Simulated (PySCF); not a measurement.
# C4H5NO: NMR shifts, electronic excitations and K edges in gas and solvents

Aim: compute the NMR shifts, electronic excitations and K edges of C4H5NO (`O=CNC1C=C1`), and see what a dielectric continuum does where one was used.

Programs: PySCF 2.14.0, with density-fitted response routines of our own. Each step states its level of theory. These are calculated values for one molecule, in the gas phase or a continuum, unless marked as measured. Atoms count from 0, in the outputs and in this text.

### Step 1. Starting geometry

11 atoms, charge 0, multiplicity 1; geometry from: GFN2-xTB. The atoms were then displaced at random by about 0.01 Å, so the start is not that level's minimum.

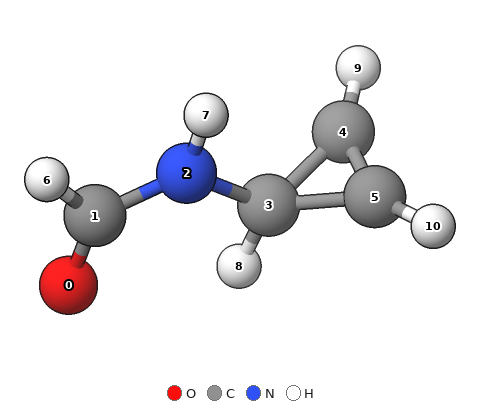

The starting geometry (oxygen red, carbon grey, nitrogen blue, hydrogen white), atoms numbered.

### Step 2. Geometry optimisation at PBE0-D3(BJ)/def2-SVP

What the job is given:

```
{"job": {"xc": "PBE0", "basis": "def2-SVP", "d3": "d3bj", "grid": 1, "shake": 0.01, "kind": "geom"}, "charge": 0, "multiplicity": 1}
O     -2.024020    -0.959920    -1.296400
C     -1.947280    -0.167980    -0.381690
N     -0.808370     0.225940     0.184100
C      0.532120    -0.243660    -0.250500
C      1.694170     0.625710    -0.116510
C      1.613640    -0.358150     0.731360
H     -2.808900     0.310880     0.100760
H     -0.785310     0.885570     0.956760
H      0.371440    -0.928270    -1.054490
H      2.199220     1.492440    -0.456410
H      2.001390    -0.908380     1.567360
```

Command:

```sh
> OMP_NUM_THREADS=1 python probes_run.py task.json out
```

The driver reads the jobs from task.json and runs them one after another.

Standard output:

```text
step   0  E = -284.79071402  max force = 0.047715
step   1  E = -284.79515794  max force = 0.003775
step   2  E = -284.79520277  max force = 0.002631
step   3  E = -284.79517656  max force = 0.002883
step   4  E = -284.79523766  max force = 0.001072
step   5  E = -284.79524876  max force = 0.000509
step   6  E = -284.79524791  max force = 0.000584
step   7  E = -284.79525233  max force = 0.000173
optimisation converged
```

Run time: 73 s. Hardware: 1 thread of Intel Xeon at 2.50GHz, shared host; peak memory 0.45 GiB.

The steps of the relaxation:

```tsv
step	energy from step 0 (eV)	largest force component (eV/Å)
0	0.0000	2.4536
1	-0.1209	0.1941
2	-0.1221	0.1353
3	-0.1214	0.1482
4	-0.1231	0.0551
5	-0.1234	0.0262
6	-0.1234	0.0300
7	-0.1235	0.0089
```

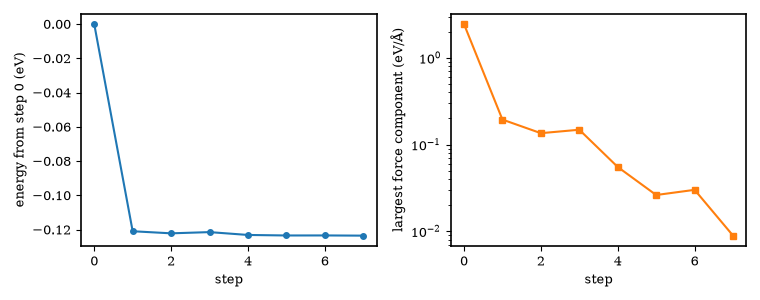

Energy and force, step by step.

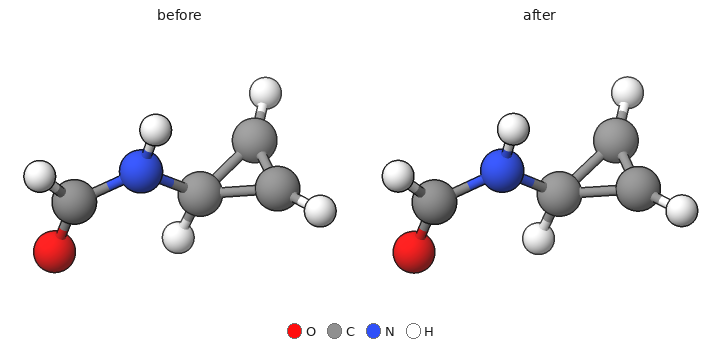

Before and after, at one scale.

Close pairs (by a distance rule), those that changed most:

```tsv
bond	before (Å)	after (Å)	change (Å)
N2–C3	1.485	1.438	-0.048
C3–C4	1.457	1.487	+0.030
C4–H9	1.059	1.088	+0.029
C3–H8	1.068	1.097	+0.029
C1–N2	1.331	1.356	+0.025
C3–C5	1.465	1.488	+0.023
C1–H6	1.097	1.118	+0.021
C5–H10	1.073	1.088	+0.015
```

The end geometry stands in the next job.

```tsv
at the end point	value
point group (found at 0.08 Å tolerance)	Cs
rotational constants (GHz, main isotopes)	12.793, 2.081, 2.007
dipole moment (D)	4.25
```

### Step 3. Nuclear shieldings: PBE0/pcSseg-1 in acetonitrile

What the job is given:

```
{"job": {"kind": "nmr", "xc": "PBE0", "basis": "pcSseg-1", "solvent": "acetonitrile", "pop": true}, "charge": 0, "multiplicity": 1}
O     -2.074291    -0.994998    -1.098814
C     -1.979458    -0.199043    -0.192797
N     -0.817992     0.210987     0.374858
C      0.471344    -0.270305    -0.040760
C      1.673649     0.594658     0.095821
C      1.579763    -0.391624     0.944346
H     -2.868166     0.290634     0.277077
H     -0.858575     0.878198     1.135791
H      0.343475    -0.974327    -0.872233
H      2.207059     1.470716    -0.268033
H      1.978656    -0.935022     1.798676
```

With the program's defaults for keys left out, this is: GIAO PBE0/pcSseg-1 NMR shielding, non-relativistic, IEF-PCM acetonitrile.

Standard output:

```text
coarse grid: 9592 points
cycle   1  E = -284.8162254699  dE =  1.130e+00  |g| = 7.828e-01  |ddm| = 3.006e+00
cycle   2  E = -284.5151910703  dE =  3.010e-01  |g| = 1.474e+00  |ddm| = 1.702e+00
cycle   3  E = -284.9294239697  dE = -4.142e-01  |g| = 1.436e-01  |ddm| = 1.239e+00
cycle   4  E = -284.9331498305  dE = -3.726e-03  |g| = 6.408e-02  |ddm| = 1.443e-01
cycle   5  E = -284.9339276475  dE = -7.778e-04  |g| = 1.691e-02  |ddm| = 4.674e-02
cycle   6  E = -284.9339905177  dE = -6.287e-05  |g| = 2.876e-03  |ddm| = 1.331e-02
cycle   7  E = -284.9339922235  dE = -1.706e-06  |g| = 7.265e-04  |ddm| = 2.629e-03
final grid: 93896 points
cycle   8  E = -284.9781829864  dE = -1.138e-05  |g| = 1.065e-02  |ddm| = 2.424e-02
cycle   9  E = -284.9781344925  dE =  4.849e-05  |g| = 1.940e-02  |ddm| = 2.048e-02
cycle  10  E = -284.9782051609  dE = -7.067e-05  |g| = 1.510e-03  |ddm| = 1.330e-02
cycle  11  E = -284.9782056907  dE = -5.298e-07  |g| = 1.336e-04  |ddm| = 1.360e-03
cycle  12  E = -284.9782056934  dE = -2.770e-09  |g| = 8.077e-05  |ddm| = 1.725e-04
cycle  13  E = -284.9782056948  dE = -1.311e-09  |g| = 1.608e-05  |ddm| = 6.755e-05
cycle  14  E = -284.9782056948  dE = -4.030e-11  |g| = 7.269e-06  |ddm| = 1.518e-05
converged SCF energy = -284.9782056948

GIAO shielding tensors (ppm)
atom      isotropic    diamagn.    paramagn.     s11        s22        s33       span
  0 O      -39.142     402.709    -441.851   -325.388   -144.536    352.498    677.886
  1 C       19.747     243.095    -223.348    -69.857     34.453     94.645    164.502
  2 N       94.657     327.747    -233.090    -25.880    114.748    195.102    220.982
  3 C      159.937     236.504     -76.567    107.035    138.310    234.467    127.432
  4 C       60.375     255.114    -194.739    -79.592     73.949    186.769    266.361
  5 C       59.965     256.624    -196.659    -80.044     73.090    186.849    266.893
  6 H       23.144      25.336      -2.193     19.372     23.127     26.934      7.562
  7 H       26.733      32.819      -6.086     23.931     26.580     29.688      5.758
  8 H       27.195      29.413      -2.218     20.449     27.448     33.689     13.240
  9 H       23.442      30.715      -7.274     20.808     24.046     25.471      4.663
 10 H       23.424      30.955      -7.531     20.798     24.047     25.427      4.629
```

It took 24 s on 1 thread of Intel Xeon at 2.50GHz, shared host; peak memory 0.66 GiB.

The references, computed at this level on geometries of the same kind, shield at (ppm): ¹H TMS 31.24, ¹³C TMS 185.5, ¹⁵N NH3 268.5, ¹⁷O H2O 343.0. Their shielding less the atom's gives the shift. The references are single molecules in the same continuum, so shifts against H2O, NH3, PH3, H3PO4 or CFCl3 are not on the usual liquid scales and can be off by tens of ppm. Atoms listed in one row are averaged.

```tsv
atoms	environment	σ (ppm)	δ (ppm)
C1	amide carbonyl carbon	19.7	165.7
C4, C5	alkene CH	60.2	125.3
C3	three-membered-ring carbon	159.9	25.5
H6	hydrogen on an amide carbonyl carbon	23.14	8.10
H9, H10	hydrogen on an alkene CH	23.43	7.81
H7	hydrogen on an amide-type nitrogen	26.73	4.51
H8	hydrogen on a three-membered-ring carbon	27.20	4.04
O0	amide-type carbonyl oxygen	-39.1	382.1
N2	amide-type nitrogen	94.7	173.9
```

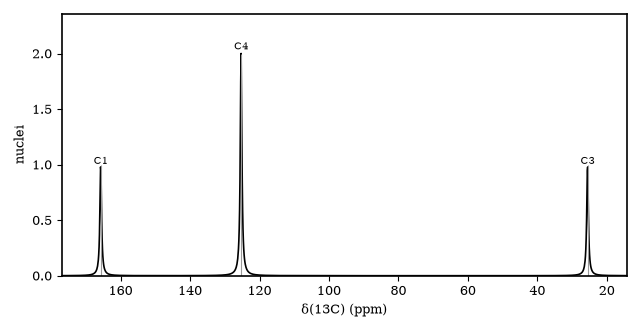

¹³C lines at the computed shifts, without couplings. Lines are broadened to a width of 0.56 ppm (Lorentzian).

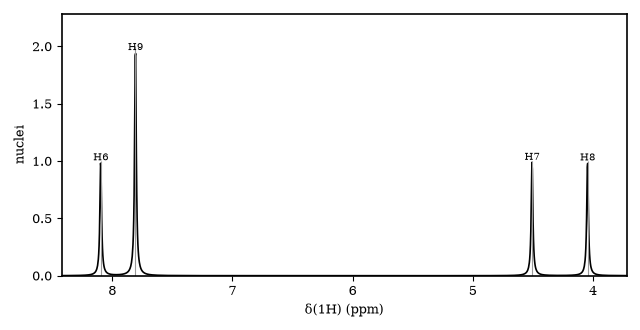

¹H lines at the computed shifts, without couplings. Lines are broadened to a width of 0.02 ppm (Lorentzian).

The run also stored atomic charges by several schemes (e):

```tsv
atoms	Mulliken	IAO	Hirshfeld	ESP fit
O0	-0.51	-0.55	-0.35	-0.59
C1	0.40	0.30	0.13	0.47
N2	-0.44	-0.33	-0.10	-0.51
C3	0.02	-0.03	-0.01	0.17
C4, C5	-0.08	-0.16	-0.04	-0.24
```

ESP fit charges:

```tsv
atom	value (e)
O0	-0.59
C1	0.47
N2	-0.51
C3	0.17
C4	-0.24
C5	-0.24
H6	0.04
H7	0.37
H8	0.09
H9	0.22
H10	0.22
```

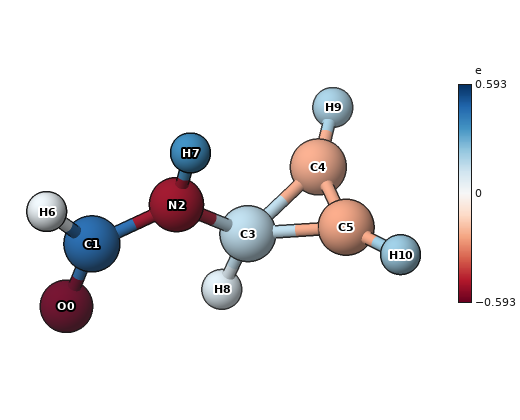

ESP fit charges, as colours on the atoms.

Mayer bond orders: O0–C1 1.83, C1–N2 1.24, N2–C3 0.89, C3–C4 0.94, C4–C5 1.69, C5–C3 0.94.

Ring of atoms C3, C4, C5: NICS(0) -29.1, NICS(1) -8.6, NICS(1)zz -17.3 ppm (means of both faces).

The two faces differ (NICS(1)zz -14.5 and -20.1 ppm, in the same order).

In rings of three or four atoms NICS is ruled by the nearby σ bonds, so it says little on aromaticity.

### Step 4. Shielding tensors: PBE0/pcSseg-1 in chloroform

Settings changed since step 3:

```diff
@@ -1,2 +1,2 @@
-{"job": {"kind": "nmr", "xc": "PBE0", "basis": "pcSseg-1", "solvent": "acetonitrile", "pop": true}, "charge": 0, "multiplicity": 1}
+{"job": {"kind": "nmr", "xc": "PBE0", "basis": "pcSseg-1", "solvent": "chloroform", "pop": false}, "charge": 0, "multiplicity": 1}
 O     -2.074291    -0.994998    -1.098814
```

With the program's defaults for keys left out, this is: GIAO PBE0/pcSseg-1 NMR shielding, non-relativistic, IEF-PCM chloroform.

Standard output:

```text
coarse grid: 9592 points
cycle   1  E = -284.8078980657  dE =  1.139e+00  |g| = 7.908e-01  |ddm| = 3.006e+00
cycle   2  E = -284.4646744017  dE =  3.432e-01  |g| = 1.543e+00  |ddm| = 1.825e+00
cycle   3  E = -284.9252016576  dE = -4.605e-01  |g| = 1.481e-01  |ddm| = 1.348e+00
cycle   4  E = -284.9291340702  dE = -3.932e-03  |g| = 6.890e-02  |ddm| = 1.540e-01
cycle   5  E = -284.9300393675  dE = -9.053e-04  |g| = 1.800e-02  |ddm| = 5.097e-02
cycle   6  E = -284.9301101824  dE = -7.081e-05  |g| = 3.241e-03  |ddm| = 1.429e-02
cycle   7  E = -284.9301123435  dE = -2.161e-06  |g| = 8.104e-04  |ddm| = 2.924e-03
final grid: 93896 points
cycle   8  E = -284.9743201984  dE = -1.025e-05  |g| = 1.095e-02  |ddm| = 2.430e-02
cycle   9  E = -284.9742650051  dE =  5.519e-05  |g| = 2.041e-02  |ddm| = 2.148e-02
cycle  10  E = -284.9743436019  dE = -7.860e-05  |g| = 1.570e-03  |ddm| = 1.417e-02
cycle  11  E = -284.9743441745  dE = -5.726e-07  |g| = 1.342e-04  |ddm| = 1.428e-03
cycle  12  E = -284.9743441774  dE = -2.921e-09  |g| = 7.911e-05  |ddm| = 1.812e-04
cycle  13  E = -284.9743441787  dE = -1.289e-09  |g| = 1.484e-05  |ddm| = 6.865e-05
cycle  14  E = -284.9743441788  dE = -3.689e-11  |g| = 7.073e-06  |ddm| = 1.468e-05
converged SCF energy = -284.9743441788

GIAO shielding tensors (ppm)
atom      isotropic    diamagn.    paramagn.     s11        s22        s33       span
  0 O      -52.737     402.095    -454.831   -346.603   -160.373    348.765    695.368
  1 C       20.992     243.132    -222.140    -71.095     40.233     93.838    164.932
  2 N       95.961     327.765    -231.804    -21.380    111.611    197.652    219.032
  3 C      159.689     236.122     -76.433    106.673    138.282    234.111    127.437
  4 C       59.952     255.327    -195.375    -79.490     72.934    186.412    265.902
  5 C       59.523     256.824    -197.301    -79.986     72.057    186.498    266.484
  6 H       23.186      25.396      -2.210     19.443     23.104     27.012      7.568
  7 H       27.092      33.099      -6.007     24.362     26.997     29.916      5.554
  8 H       27.100      29.266      -2.166     20.393     27.264     33.643     13.250
  9 H       23.508      30.862      -7.354     20.858     24.224     25.444      4.586
 10 H       23.489      31.096      -7.606     20.845     24.223     25.400      4.555
```

Run time: 21 s. Hardware: 1 thread of Intel Xeon at 2.50GHz, shared host; peak memory 0.68 GiB.

Key values: δ C1 164.2, C4 125.4, C3 25.5, O0 393.7, H6 8.06, H9 7.75 ppm (means over like atoms).

### Step 5. Excited states and response: CAM-B3LYP/def2-SVPD

Settings changed since step 4:

```diff
@@ -1,2 +1,2 @@
-{"job": {"kind": "nmr", "xc": "PBE0", "basis": "pcSseg-1", "solvent": "chloroform", "pop": false}, "charge": 0, "multiplicity": 1}
+{"job": {"kind": "uv", "xc": "CAM-B3LYP", "basis": "def2-SVPD", "dynamic": true, "nstates": 6, "ntriplets": 0}, "charge": 0, "multiplicity": 1}
 O     -2.074291    -0.994998    -1.098814
```

With the program's defaults for keys left out, this is: TDDFT CAM-B3LYP/def2-SVPD, vertical, gas phase, core orbitals frozen in the response.

Standard output:

```text
coarse grid: 9592 points
cycle   1  E = -284.7883656693  dE =  1.248e+00  |g| = 8.258e-01  |ddm| = 5.012e+00
cycle   2  E = -284.4917554318  dE =  2.966e-01  |g| = 1.518e+00  |ddm| = 2.748e+00
cycle   3  E = -284.9351565298  dE = -4.434e-01  |g| = 8.885e-02  |ddm| = 1.939e+00
cycle   4  E = -284.9362453709  dE = -1.089e-03  |g| = 6.344e-02  |ddm| = 1.638e-01
cycle   5  E = -284.9370551277  dE = -8.098e-04  |g| = 9.188e-03  |ddm| = 6.869e-02
cycle   6  E = -284.9370778528  dE = -2.273e-05  |g| = 3.760e-03  |ddm| = 2.649e-02
cycle   7  E = -284.9370820801  dE = -4.227e-06  |g| = 1.051e-03  |ddm| = 9.778e-03
final grid: 93896 points
cycle   8  E = -284.9938195564  dE = -2.327e-05  |g| = 3.348e-03  |ddm| = 5.560e-02
cycle   9  E = -284.9938176052  dE =  1.951e-06  |g| = 4.871e-03  |ddm| = 8.737e-03
cycle  10  E = -284.9938222059  dE = -4.601e-06  |g| = 5.906e-04  |ddm| = 4.355e-03
cycle  11  E = -284.9938222807  dE = -7.480e-08  |g| = 1.711e-04  |ddm| = 9.153e-04
cycle  12  E = -284.9938222883  dE = -7.605e-09  |g| = 6.980e-05  |ddm| = 4.043e-04
cycle  13  E = -284.9938222894  dE = -1.108e-09  |g| = 1.533e-05  |ddm| = 1.022e-04
cycle  14  E = -284.9938222895  dE = -1.014e-10  |g| = 6.241e-06  |ddm| = 5.291e-05
converged SCF energy = -284.9938222895

Static polarisability (au): isotropic 57.495, principal 48.710 50.022 73.754

Singlet excitations
state   eV       nm        f      main configurations
  1   5.4460    227.7   0.02374   H->L 0.91
  2   5.5951    221.6   0.00480   H-1->L+2 0.46, H-1->L 0.24, H-1->L+4 0.18
  3   6.5802    188.4   0.02157   H->L+1 0.74
  4   6.6696    185.9   0.03764   H-1->L 0.42, H-2->L 0.27, H->L+1 0.14
  5   6.9975    177.2   0.15541   H->L+2 0.45, H-1->L+1 0.39
  6   7.3185    169.4   0.21783   H-1->L+1 0.44, H->L+2 0.41
```

It took 50 s on 1 thread of Intel Xeon at 2.50GHz, shared host; peak memory 0.77 GiB.

The orbitals next to the gap, with their largest atomic shares:

```tsv
orbital	eV	atoms
HOMO−3	-11.32	O0 28 %, C3 22 %, C1 11 %
HOMO−2	-9.87	C5 25 %, C4 25 %, O0 17 %
HOMO−1	-8.75	O0 53 %, C1 11 %, C4 8 %
HOMO	-8.50	N2 36 %, O0 20 %, C3 13 %
LUMO	0.58	C4 34 %, C5 34 %, H9 7 %
LUMO+1	1.25	H7 24 %, C1 20 %, C4 12 %
LUMO+2	1.71	C1 26 %, O0 16 %, C5 10 %
```

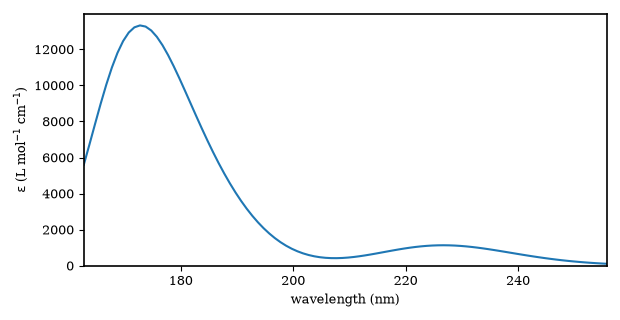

Absorption spectrum: each of the 6 states is a Gaussian band of 0.4 eV half-width at 1/e. Beyond the last state computed it falls off for lack of states.

Ground-state properties from the same run:

```tsv
property	computed
dipole moment (D)	4.50
polarisability (Å³)	8.52
HOMO–LUMO gap (eV)	9.08
−ε(HOMO) (eV)	8.50
C6 with itself (au)	1365
```

### Step 6. Excited states and response: CAM-B3LYP/def2-SVPD in acetonitrile

Settings changed since step 5:

```diff
@@ -1,2 +1,2 @@
-{"job": {"kind": "uv", "xc": "CAM-B3LYP", "basis": "def2-SVPD", "dynamic": true, "nstates": 6, "ntriplets": 0}, "charge": 0, "multiplicity": 1}
+{"job": {"kind": "uv", "xc": "CAM-B3LYP", "basis": "def2-SVPD", "solvent": "acetonitrile", "nstates": 6, "ntriplets": 0}, "charge": 0, "multiplicity": 1}
 O     -2.074291    -0.994998    -1.098814
```

With the program's defaults for keys left out, this is: TDDFT CAM-B3LYP/def2-SVPD, vertical, IEF-PCM acetonitrile (non-equilibrium linear response), core orbitals frozen in the response.

Standard output:

```text
coarse grid: 9592 points
cycle   1  E = -284.8233148125  dE =  1.214e+00  |g| = 7.882e-01  |ddm| = 5.011e+00
cycle   2  E = -284.6494895323  dE =  1.738e-01  |g| = 1.273e+00  |ddm| = 2.143e+00
cycle   3  E = -284.9501279356  dE = -3.006e-01  |g| = 7.987e-02  |ddm| = 1.338e+00
cycle   4  E = -284.9510477134  dE = -9.198e-04  |g| = 5.315e-02  |ddm| = 1.349e-01
cycle   5  E = -284.9516169842  dE = -5.693e-04  |g| = 6.942e-03  |ddm| = 5.667e-02
cycle   6  E = -284.9516299585  dE = -1.297e-05  |g| = 2.866e-03  |ddm| = 1.999e-02
cycle   7  E = -284.9516324394  dE = -2.481e-06  |g| = 7.479e-04  |ddm| = 7.095e-03
final grid: 93896 points
cycle   8  E = -285.0083092955  dE = -2.366e-05  |g| = 3.015e-03  |ddm| = 5.515e-02
cycle   9  E = -285.0083083302  dE =  9.654e-07  |g| = 4.076e-03  |ddm| = 8.404e-03
cycle  10  E = -285.0083115487  dE = -3.219e-06  |g| = 4.868e-04  |ddm| = 3.638e-03
cycle  11  E = -285.0083116016  dE = -5.291e-08  |g| = 1.763e-04  |ddm| = 8.555e-04
cycle  12  E = -285.0083116101  dE = -8.495e-09  |g| = 6.041e-05  |ddm| = 3.867e-04
cycle  13  E = -285.0083116110  dE = -9.027e-10  |g| = 1.584e-05  |ddm| = 9.014e-05
converged SCF energy = -285.0083116110

Static polarisability (au): isotropic 75.419, principal 65.114 65.675 95.467

Singlet excitations
state   eV       nm        f      main configurations
  1   5.6120    220.9   0.03945   H->L 0.90
  2   5.8307    212.6   0.00732   H-1->L+2 0.41, H-1->L 0.29, H-2->L+2 0.18
  3   6.7432    183.9   0.08490   H-1->L 0.49, H-2->L 0.25, H-1->L+2 0.15
  4   6.9507    178.4   0.39265   H->L+2 0.88
  5   6.9906    177.4   0.00112   H->L+1 0.87
  6   7.4711    166.0   0.06919   H-1->L+1 0.77
```

Wall time 34 s (1 thread of Intel Xeon at 2.50GHz, shared host); peak memory 0.83 GiB.

Key values: HOMO -8.43 eV, LUMO 0.89 eV; lowest singlet 5.61 eV.

### Step 7. Ultraviolet spectrum: CAM-B3LYP/def2-SVPD in chloroform

Settings changed since step 6:

```diff
@@ -1,2 +1,2 @@
-{"job": {"kind": "uv", "xc": "CAM-B3LYP", "basis": "def2-SVPD", "solvent": "acetonitrile", "nstates": 6, "ntriplets": 0}, "charge": 0, "multiplicity": 1}
+{"job": {"kind": "uv", "xc": "CAM-B3LYP", "basis": "def2-SVPD", "solvent": "chloroform", "nstates": 6, "ntriplets": 0}, "charge": 0, "multiplicity": 1}
 O     -2.074291    -0.994998    -1.098814
```

Level: TDDFT CAM-B3LYP/def2-SVPD, vertical, IEF-PCM chloroform (non-equilibrium linear response), core orbitals frozen in the response.

Standard output:

```text
coarse grid: 9592 points
cycle   1  E = -284.8147915984  dE =  1.222e+00  |g| = 7.963e-01  |ddm| = 5.011e+00
cycle   2  E = -284.6191494820  dE =  1.956e-01  |g| = 1.322e+00  |ddm| = 2.228e+00
cycle   3  E = -284.9459171216  dE = -3.268e-01  |g| = 8.200e-02  |ddm| = 1.422e+00
cycle   4  E = -284.9468820892  dE = -9.650e-04  |g| = 5.524e-02  |ddm| = 1.402e-01
cycle   5  E = -284.9474967685  dE = -6.147e-04  |g| = 7.420e-03  |ddm| = 5.908e-02
cycle   6  E = -284.9475117746  dE = -1.501e-05  |g| = 3.045e-03  |ddm| = 2.117e-02
cycle   7  E = -284.9475145816  dE = -2.807e-06  |g| = 8.268e-04  |ddm| = 7.577e-03
final grid: 93896 points
cycle   8  E = -285.0042089986  dE = -2.358e-05  |g| = 3.098e-03  |ddm| = 5.524e-02
cycle   9  E = -285.0042078275  dE =  1.171e-06  |g| = 4.261e-03  |ddm| = 8.468e-03
cycle  10  E = -285.0042113478  dE = -3.520e-06  |g| = 5.107e-04  |ddm| = 3.792e-03
cycle  11  E = -285.0042114051  dE = -5.725e-08  |g| = 1.742e-04  |ddm| = 8.663e-04
cycle  12  E = -285.0042114132  dE = -8.126e-09  |g| = 6.231e-05  |ddm| = 3.832e-04
cycle  13  E = -285.0042114141  dE = -9.227e-10  |g| = 1.522e-05  |ddm| = 9.101e-05
converged SCF energy = -285.0042114141

Static polarisability (au): isotropic 69.831, principal 59.624 60.591 89.278

Singlet excitations
state   eV       nm        f      main configurations
  1   5.5623    222.9   0.03875   H->L 0.91
  2   5.7601    215.2   0.00723   H-1->L+2 0.46, H-1->L 0.28, H-2->L+2 0.15
  3   6.6935    185.2   0.08974   H-1->L 0.47, H-2->L 0.29, H-1->L+2 0.13
  4   6.8957    179.8   0.00032   H->L+1 0.86
  5   6.9486    178.4   0.39595   H->L+2 0.87
  6   7.4328    166.8   0.07128   H-1->L+1 0.77
```

Run time: 42 s. Hardware: 1 thread of Intel Xeon at 2.50GHz, shared host; peak memory 0.83 GiB.

This run: HOMO -8.44 eV, LUMO 0.83 eV; lowest singlet 5.56 eV.

[end of part 1 of 2]
